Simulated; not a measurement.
A series of calculations on GeHClF$_{4}$

Part 1: Relaxation

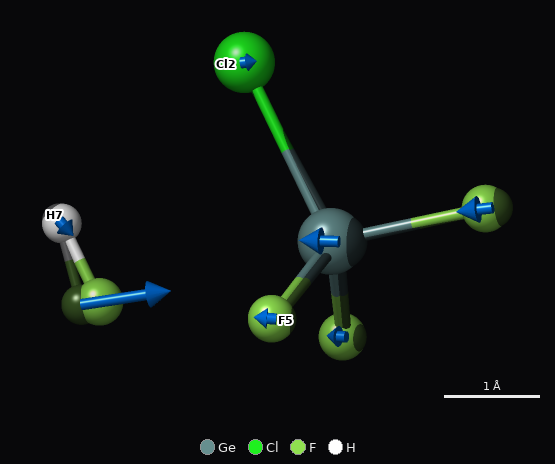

This is a relaxation of GeHClF₄. The starting structure is drawn faded, the final one solid; blue arrows show the displacements, 5 times their true length. The two geometries are superimposed by the best rigid fit.

A ball-and-stick model, seen at a tilt.

The run was meant to prepare an end point of a later path (reaction) calculation, from a guessed geometry; whether the relaxed structure still is that end point isn't judged here.

These are results of an electronic-structure code, RKS r2SCAN/def2-SVP, not measurements. (no spin polarisation; force threshold 0.03 eV/Å; at most 50 steps)

**What happened in the run?**

Over 5 geometry steps the energy falls by 0.061 eV. Largest force component: 1 eV/Å at the start, 0.017 eV/Å at the end. The atom that moves furthest after the best rigid fit is an F atom (0.20 Å). Largest moves by element: F 0.20 Å, Ge 0.09 Å, H 0.05 Å, Cl 0.03 Å. Some distances before and after: F–Ge 2.876 → 2.594 Å, Cl–Ge 2.186 → 2.127 Å, F–Ge 1.708 → 1.713 Å. Among the angles between lasting bonds that change: Cl–Ge–F 108.2° → 105.8°. The run took 18 s on 4 threads of Arm Neoverse V1, on a shared host, peak memory 0.19 GiB.

Limits of the set-up: the start holds two separate molecules, 2.6 Å apart at their closest, whose relative position is a soft coordinate and is computed without a dispersion correction.

Part 2: Relaxation

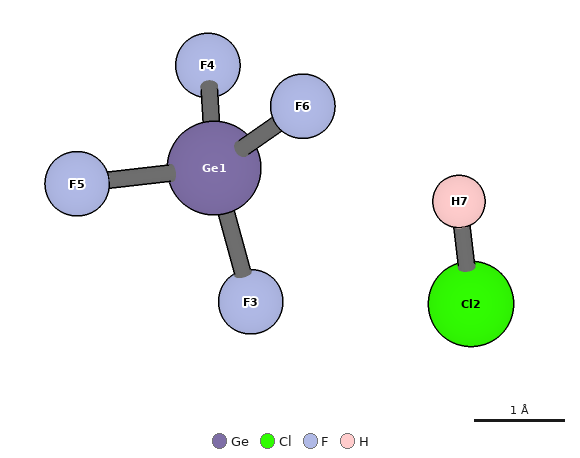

This is the input geometry for a relaxation of GeHClF₄. Style: ball-and-stick. Shown at a tilt.

The run was meant to prepare an end point of a later path (reaction) calculation, from a guessed geometry; whether the relaxed structure still is that end point isn't judged here.

The calculation used an electronic-structure code, RKS r2SCAN/def2-SVP.

The input:
```yaml
crystal:
  periodic: [false, false, false]
  atoms:
    - { symbol: Ge, position_ang: [-0.4049, 0.0, -0.4365] }
    - { symbol: Cl, position_ang: [0.081522, 0.0, 2.958458] }
    - { symbol: F, position_ang: [1.197631, 0.0, 0.122653] }
    - { symbol: F, position_ang: [-0.615882, 1.397481, -1.385814] }
    - { symbol: F, position_ang: [-0.615882, -1.397481, -1.385814] }
    - { symbol: F, position_ang: [-1.695251, 0.0, 0.664546] }
    - { symbol: H, position_ang: [-1.229736, 0.0, 2.736072] }
basis:
  gaussian: { orbitals: def2-SVP }
hamiltonian:
  xc: r2scan
relax:
  f_tol: 0.03
  max_steps: 50
```

Launched with:
```bash
dft run input.yaml --threads 4 --pin off --max-ram 5120MiB --backend cpu --events-out ev --progress --plain --runs-dir out
```

> Predict the outcome.

The largest move after the best rigid fit is that of Cl2, 0.40 Å. By element the largest moves are Cl 0.40 Å, Ge 0.13 Å, F 0.13 Å, H 0.13 Å. Near-neighbour distances that change, for instance: Ge1–Cl2 3.430 → 3.947 Å, Cl2–H7 1.330 → 1.288 Å, Ge1–F6 1.696 → 1.711 Å. Bond angles that change, for instance: F3–Ge1–F6 120.3° → 111.4°, F4–Ge1–F6 105.5° → 107.9°, F3–Ge1–F4 107.5° → 109.6°. After 5 geometry steps the energy has fallen by 2.35 kcal/mol. Largest force component: 1.2 eV/Å at the start, 0.02 eV/Å at the end. The run took 17 s on 4 threads of Arm Neoverse V1, on a shared host, peak memory 0.19 GiB.

Final geometry:

```xyz
7

Ge   -0.4265    0.0000   -0.5626
Cl    0.0241    0.0000    3.3590
F     1.1276    0.0000    0.1185
F    -0.6335    1.3953   -1.5116
F    -0.6335   -1.3953   -1.5116
F    -1.6378    0.0000    0.6462
H    -1.1028    0.0000    2.7357
```

After the run, drawn alike:

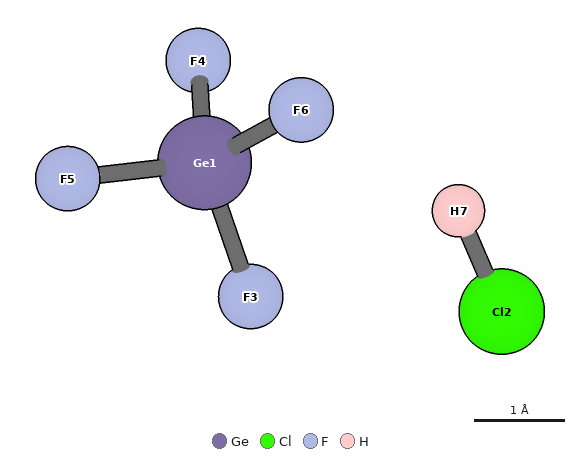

Part 3: Path

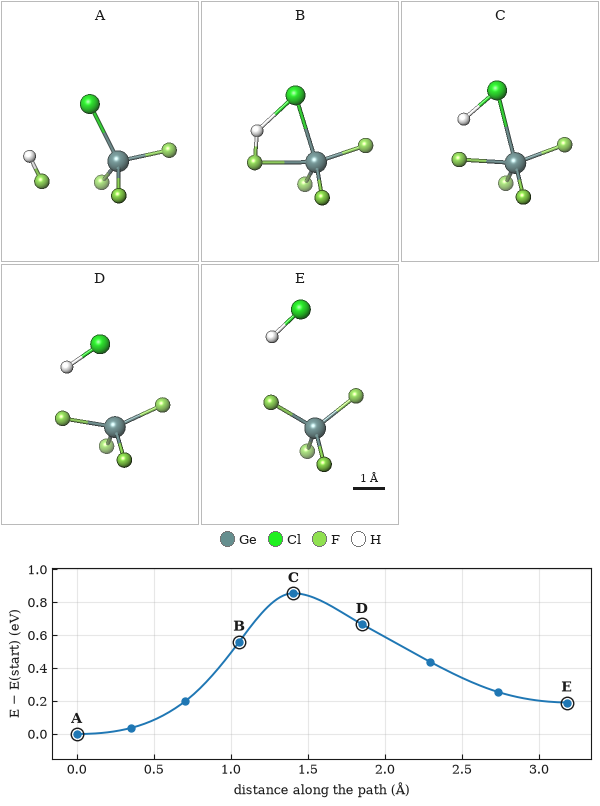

A nudged-elastic-band calculation for GeHClF4, made up at the start of GeClF₃ and HF. Images are numbered from 0 (start) to 8 (end). Frames A to E are images 0, 3, 4, 5, 8. Style: ball-and-stick. Shown at a tilt.

All numbers below come from RKS r2SCAN/def2-SVP. Run with 7 movable images; climbing image; force threshold 0.03 eV/Å; iteration limit 60; starting path through a guess of the saddle point.

> What happens along the path, and what is the barrier?

Breaking: F–H (0.93 → 2.16 Å), Cl–Ge (2.13 → 3.95 Å). Forming: Cl–H (2.59 → 1.29 Å), F–Ge (2.59 → 1.71 Å). The highest point, image 4, lies 0.86 eV above the start and 0.66 eV above the end; the end is at +0.19 eV relative to the start. The band converged in 10 iterations. The largest component of the band force went from 7.7 to 0.03 eV/Å. The climbing image converged on the top of the path. Its vibrational analysis gives 2 imaginary modes over 30i cm⁻¹, so it isn't confirmed as a transition state.

Limits of the set-up: the start holds two separate molecules, 2.6 Å apart at their closest, whose relative position is a soft coordinate and is computed without a dispersion correction.

The run took 3.4 min on 4 threads of Arm Neoverse V1, on a shared host, peak memory 0.2 GiB.
